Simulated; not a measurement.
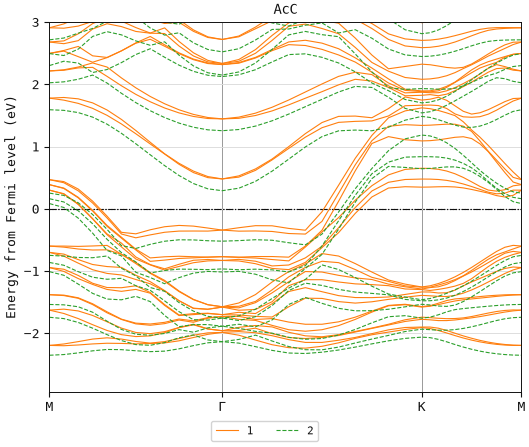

Band structures of a (111) slab cut from AcC (F-43m), ended by C above and Ac below, 6 atoms in the cell, by two methods on the same cell. Each is counted from its own Fermi level.

### Which curve is which? The methods: PBE+SOC, PBE.

1 is PBE+SOC; 2 is PBE. PBE+SOC gives a metal and PBE gives a metal. Spin-orbit coupling splits levels that are degenerate without it.

Settings. PBE+SOC: DFT PBE, spin-orbit coupling, plane waves, PAW, 9×9×1 k mesh, 600 eV cutoff. PBE: DFT PBE, scalar-relativistic, plane waves, PAW, no spin polarisation, 9×9×1 k mesh, 600 eV cutoff.

Run times: of two timed runs behind this (inputs of 6 atoms), the shorter took 2.5 min of wall time and the longer 17 min, on 2 threads of Arm Neoverse V2. The hosts were shared with other jobs. The program was a development build.
